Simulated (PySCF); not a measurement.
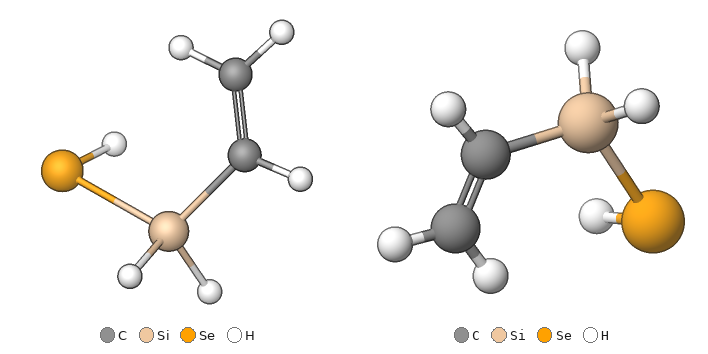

The same structure drawn twice, from different directions.

Which formula does it have?

C2H6SeSi, 10 atoms: 2 carbon, 6 hydrogen, 1 selenium and 1 silicon.

Does it have rings?

It has no ring.

Name some functional groups or characteristic bonds that it holds.

Among them: alkene, Si–H bond.

How many atoms are distinct by symmetry?

10: 1 C, 1 C, 1 Si, 1 Se, 1 H, 1 H, 1 H, 1 H, 1 H, 1 H.

More results for the same structure follow; atom numbers are the same in all pictures, views and colours differ. The geometry was computed by an optimisation with PBE0-D3(BJ)/def2-SVP. No frequency run is at hand to confirm it as a minimum.

## Shape

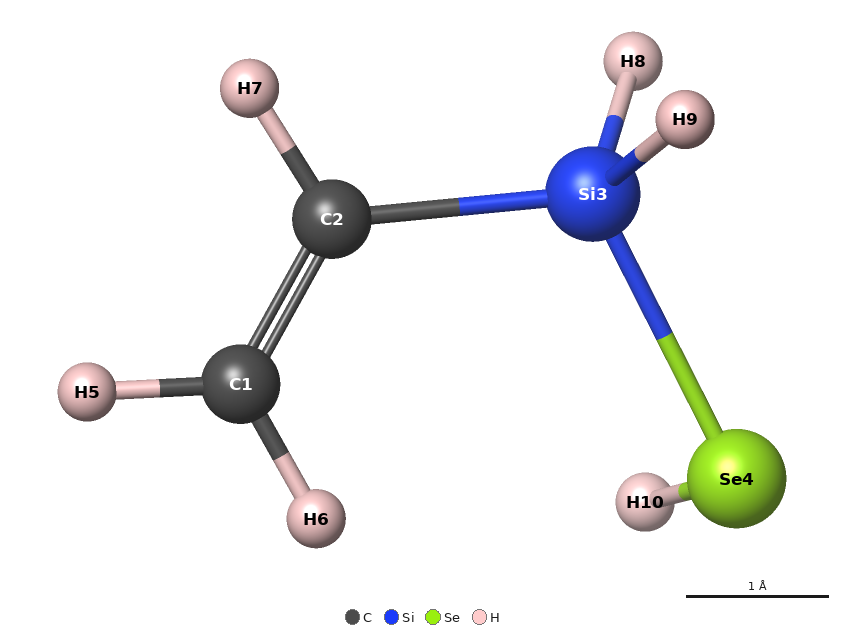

Atoms carry their numbers in the input. No frequency run is at hand to confirm it as a minimum.

Estimate the angles C2–C1–H5, C2–C1–H6, C1–C2–Si3, C1–C2–H7, Si3–C2–H7, C2–Si3–Se4, C2–Si3–H8, C2–Si3–H9, Se4–Si3–H8, Se4–Si3–H9, Si3–Se4–H10.

| angle | degrees |
| --- | --- |
| C2–C1–H5 | 121.9 |
| C2–C1–H6 | 121.3 |
| C1–C2–Si3 | 124.4 |
| C1–C2–H7 | 118.5 |
| Si3–C2–H7 | 117.1 |
| C2–Si3–Se4 | 112.1 |
| C2–Si3–H8 | 109.9 |
| C2–Si3–H9 | 111.5 |
| Se4–Si3–H8 | 110.3 |
| Se4–Si3–H9 | 104.5 |
| Si3–Se4–H10 | 92.8 |

## Dipole moment

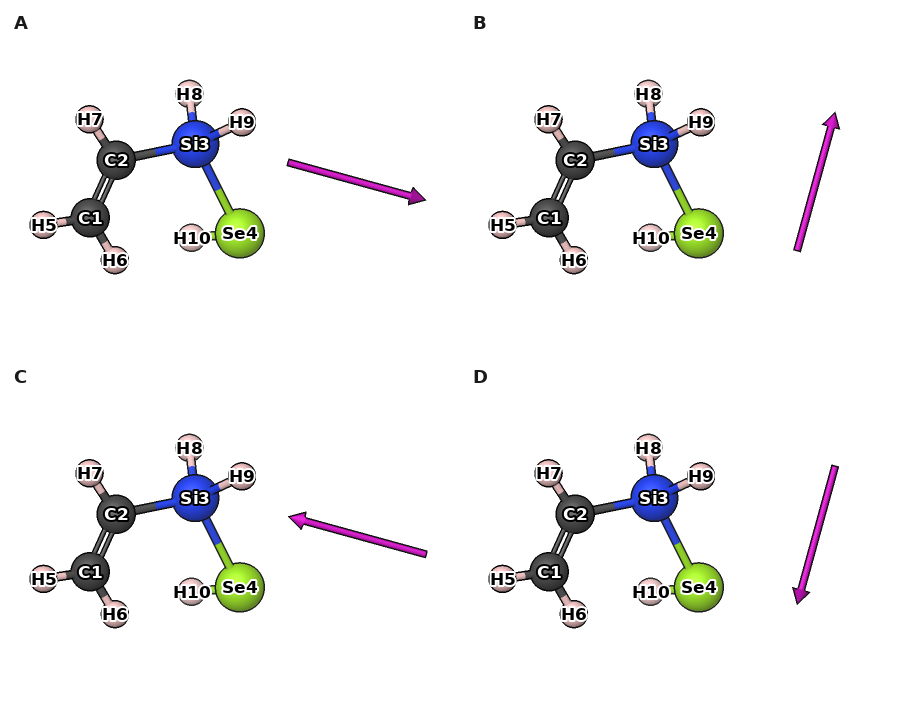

The same molecule four times, each with an arrow. No frequency run is at hand to confirm it as a minimum. Properties computed with PBE0/6-31G*, gas phase (PySCF 2.14.0).

Which arrow points along the dipole moment, from the negative to the positive end?

C. The dipole moment is 1.79 D; it points from the side of Se4 to the side of H5 (the outermost atoms at the two ends).

## Excitation

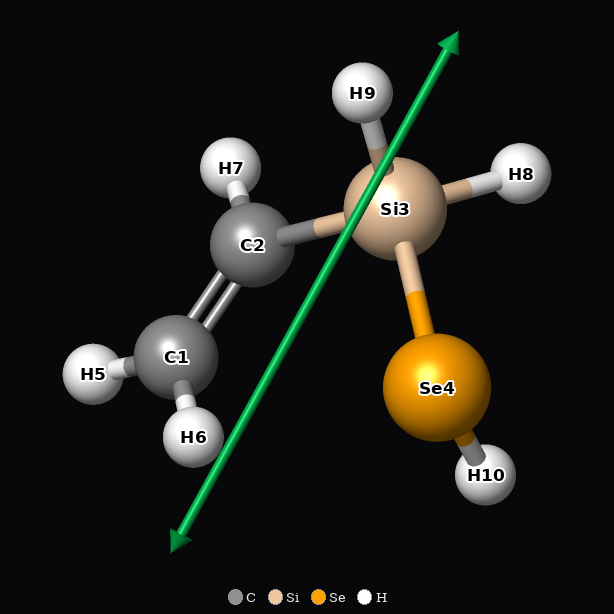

The double arrow shows the direction of the transition dipole to excited singlet state 6 (its length means nothing). No frequency run is at hand to confirm it as a minimum. Properties computed with TDDFT ωB97X-D/def2-SVPD, vertical, gas phase, core orbitals frozen in the response (PySCF 2.14.0).

How is the transition polarised?

Nearly parallel to the C1–C2 bond.

Give its energy, strength and character.

7.17 eV (173 nm), oscillator strength 0.044, of mixed character, with the largest part HOMO → LUMO+3 (weight 0.38); transition dipole 1.28 D.

## Polarisability

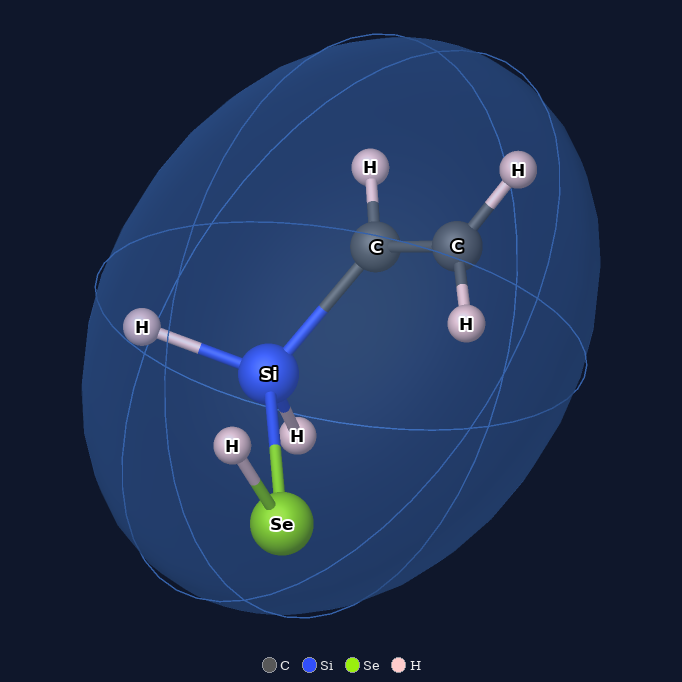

The ellipsoid shows the static dipole polarisability: its half-axes are proportional to the principal values. No frequency run is at hand to confirm it as a minimum. Method: PBE0/def2-TZVP (PySCF 2.14.0).

How large and how anisotropic is the polarisability?

Principal values 58.8, 84.0, 86.9 bohr³; mean 76.6 bohr³ (11.35 Å³); anisotropy 26.7 bohr³, so the longest axis is 1.48 times the shortest.

Wall time of the runs with 10 atoms in the input: TDDFT PBE0/6-31G*, 13 s; TDDFT PBE0/def2-TZVP, 34 s; PBE0-D3(BJ)/def2-SVP geometry optimisation, 56 s; TDDFT wB97X-D/def2-SVPD, 1.9 min. They ran on one thread of Arm Neoverse N1. This isn't a like-for-like benchmark. The hosts were shared with other jobs.
